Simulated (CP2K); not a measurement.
# F 1s spectrum of fluorocyclopropane

The F K edge of one free molecule of fluorocyclopropane (C₃H₅F), computed by linear-response time-dependent DFT in CP2K (PBE with 45 % exact exchange, aug-cc-pVDZ basis) at a relaxed geometry; the core level is corrected by the GW2X method. Each line is drawn as a Gaussian of 0.4 eV full width. The dashed line marks the ionisation threshold.

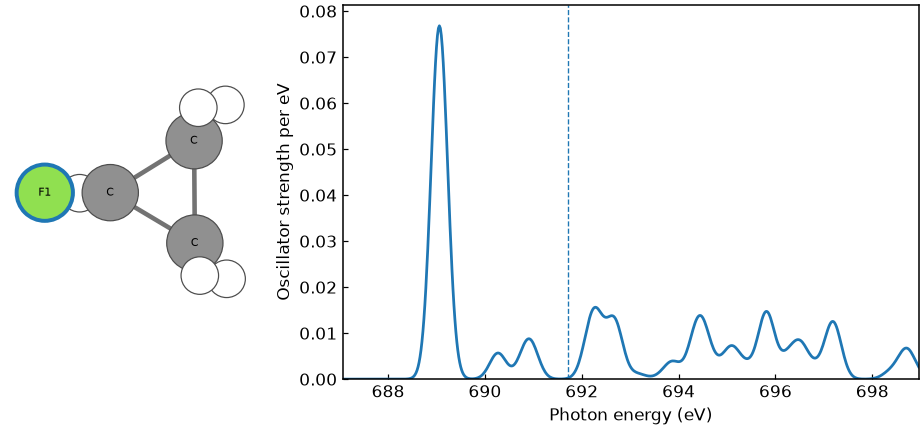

The first maximum lies at 689.1 eV, 2.7 eV below the threshold at 691.7 eV. Measured lines are widened by vibrations, which aren't included, and lines and thresholds may lie up to about 3 eV away. Above the threshold the continuum is cut into single lines by the finite basis, so their positions mean little.

Measured cost: 13 s on 2 threads of Arm Neoverse V1, shared host (CP2K, core-level spectrum, PBEh(45%), all-electron, C3H5F, 9 atoms, basis aug-cc-pVDZ).
